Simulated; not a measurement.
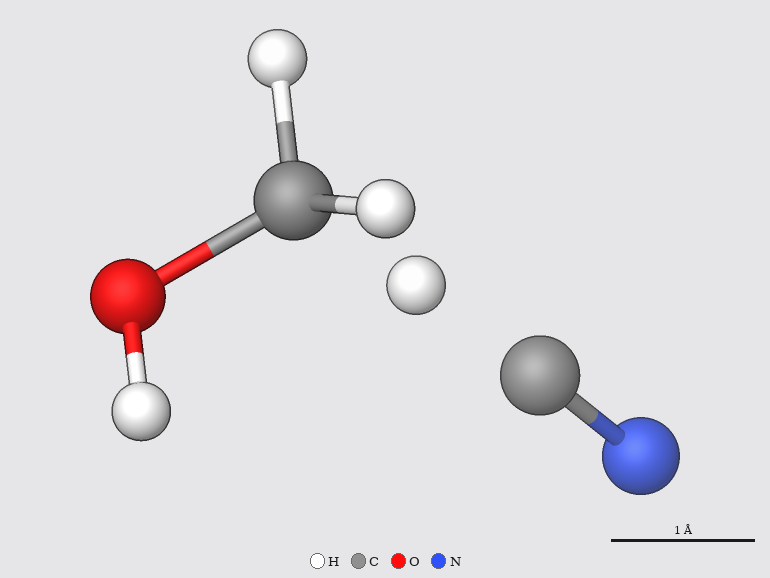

The structure as it stands in the input.

Input file:

```yaml
crystal:
  periodic: [false, false, false]
  atoms:
    - {symbol: H, position_ang: [-0.419356, 0.418069, -0.032047]}
    - {symbol: C, position_ang: [0.378735, -0.498020, 0.655839]}
    - {symbol: O, position_ang: [0.698280, -1.513521, -0.163246]}
    - {symbol: C, position_ang: [-1.169460, 1.353388, -0.743219]}
    - {symbol: N, position_ang: [-1.773123, 2.122672, -1.371183]}
    - {symbol: H, position_ang: [1.189469, 0.180311, 0.966515]}
    - {symbol: H, position_ang: [-0.321198, -0.810040, 1.440757]}
    - {symbol: H, position_ang: [1.416753, -1.253060, -0.753517]}
basis:
  gaussian: {orbitals: def2-SVP}
magnetization: {spin_polarized: true, initial_magnetization: 1}
hamiltonian: {xc: pbe0, dispersion: d4}
saddle:
  f_tol: 0.04
  max_steps: 70
  order_check: false
  mode_guess:
    - [-1.1097, 1.3271, -1.0029]
    - [0.5716, -0.6561, 0.4927]
    - [0.0000, 0.0000, 0.0000]
    - [0.5381, -0.6710, 0.5102]
    - [0.0000, 0.0000, 0.0000]
    - [0.0000, 0.0000, 0.0000]
    - [0.0000, 0.0000, 0.0000]
    - [0.0000, 0.0000, 0.0000]
```

What the program printed (its end):

```
mean field -5660.63797472 eV, -208.0246086528 hartree, gradient 4.1e-6 eV, S^2 0.764127; 0 other end points of the search recorded, 0 dependent functions left out
the calculation of the forces begins
reference -5660.63799727 eV, -208.0246094813 hartree; 16, 15 occupied and 60, 61 virtual orbitals, 847 factors
these checks for a lower state are left out or cut short: stability, starts, cluster_reference, orbital_swaps, neighbouring_geometries, increment
847 factors; integrals over basis functions are off by at most 4.6e-4 eV
mean field -5660.63235905 eV, -208.0244022808 hartree, gradient 4.0e-6 eV, S^2 0.763819; 0 other end points of the search recorded, 0 dependent functions left out
the calculation of the forces begins
reference -5660.63238164 eV, -208.0244031107 hartree; 16, 15 occupied and 60, 61 virtual orbitals, 847 factors
these checks for a lower state are left out or cut short: stability, starts, cluster_reference, orbital_swaps, neighbouring_geometries, increment
847 factors; integrals over basis functions are off by at most 4.6e-4 eV
mean field -5660.63797507 eV, -208.0246086657 hartree, gradient 4.5e-6 eV, S^2 0.764126; 0 other end points of the search recorded, 0 dependent functions left out
the calculation of the forces begins
reference -5660.63799762 eV, -208.0246094942 hartree; 16, 15 occupied and 60, 61 virtual orbitals, 847 factors
these checks for a lower state are left out or cut short: stability, starts, cluster_reference, orbital_swaps, neighbouring_geometries, increment
847 factors; integrals over basis functions are off by at most 4.6e-4 eV
mean field -5660.63821564 eV, -208.0246175063 hartree, gradient 4.5e-6 eV, S^2 0.764132; 0 other end points of the search recorded, 0 dependent functions left out
the calculation of the forces begins
reference -5660.63823818 eV, -208.0246183348 hartree; 16, 15 occupied and 60, 61 virtual orbitals, 847 factors
saddle step  28: F+E_penalty+E_count = -5660.68602536 eV  max|allowed force component| = 3.110e-2 eV/Å  curvature = -0.0090 eV/Å²  mode residual = 8.37e-1 eV/Å²  Δτ_max = 0.0504 Å  (21 rotations, 29 force calls, 646 SCF iters)  cluster: 3 rotations left out, max|force component along them| = 8.024e-8 eV/Å
Error: the saddle search stopped after 28 steps at a force within `saddle.f_tol`, on a geometry that it can call neither a saddle nor a minimum. The deciding curvature is -0.009 ± 0.018 eV/Å² (`saddle.curvature_tol` = 5.0e-2) with a residual of 8.37e-1 eV/Å² (`saddle.rotation.residual_tol` = 1.0e-1); the other curvature read beside it is +0.050 ± 1.153 eV/Å². A curvature within its tolerance of zero comes of noisy forces (tighten `saddle.dr2_threshold` and, under a hybrid functional on plane waves, `saddle.exx_energy_threshold`; in a Gaussian basis set `accuracy: high`), of a flat stretch of a valley (tighten `saddle.f_tol`), or of solves that end off the electron count, as they can under `cold` smearing where the levels leave a gap (set `scf.occupations.method` to `fixed`, `gaussian`, `fermi_dirac` or, not under a hybrid functional, `methfessel_paxton`). For a residual above its tolerance raise `saddle.rotation.max_rotations` and `saddle.rotation.max_unguided_rotations`, or loosen `saddle.rotation.residual_tol` where the forces' noise keeps it out of reach. The ± is a reading's asymmetry, taken as the error of a positive curvature. Such a curvature stays undecided where it or the other curvature read, less its own ±, is not over `saddle.curvature_tol`. A negative one must be confirmed at half of `saddle.amplitude`, with the atoms moved between the exchange–correlation grid's points (not under `hamiltonian.xc: hf`) and by an estimate at the nearby stationary point. Where `saddle.amplitude` is far under its default, raise it towards the default first. Otherwise see `saddle.amplitude`. From 24 of its steps this search moved with no negative curvature along its mode to follow. A search started from a geometry of this one does not count those moves and, where it converges, warns only of its own
F+E_penalty+E_count at the last step = -5660.68602536 eV
to start another search from the last step: its geometry and its mode (saddle.mode_guess, Cartesian):
  atoms:
    - { symbol: H, position_ang: [-0.05276567, -0.05801064, 0.32921990] }
    - { symbol: C, position_ang: [0.61501823, -0.77163595, 0.85388153] }
    - { symbol: O, position_ang: [1.02525552, -1.83436675, 0.04715926] }
    - { symbol: C, position_ang: [-2.02200668, 2.38920822, -1.40873071] }
    - { symbol: N, position_ang: [-2.59587108, 3.12551444, -2.10966866] }
    - { symbol: H, position_ang: [1.45728886, -0.19040455, 1.27893655] }
    - { symbol: H, position_ang: [0.04466899, -1.18713431, 1.69821368] }
    - { symbol: H, position_ang: [1.52851183, -1.47337147, -0.68911255] }
  mode_guess:
    - [-0.11778964, 0.19201612, -0.13097498]
    - [-0.13723396, 0.16264676, -0.12276446]
    - [-0.16125296, 0.12608963, -0.07921964]
    - [0.34238101, -0.42625001, 0.26008649]
    - [0.30924116, -0.38764864, 0.32034633]
    - [-0.11779831, 0.13255530, -0.12465499]
    - [-0.13530732, 0.15981734, -0.12515786]
    - [0.01776001, 0.04077350, 0.00233912]
```

The run did not converge.

Run time: the run behind this (8 atoms in its input) lasted 89 s of wall time on 4 threads (processor not recorded). The program was a development build.
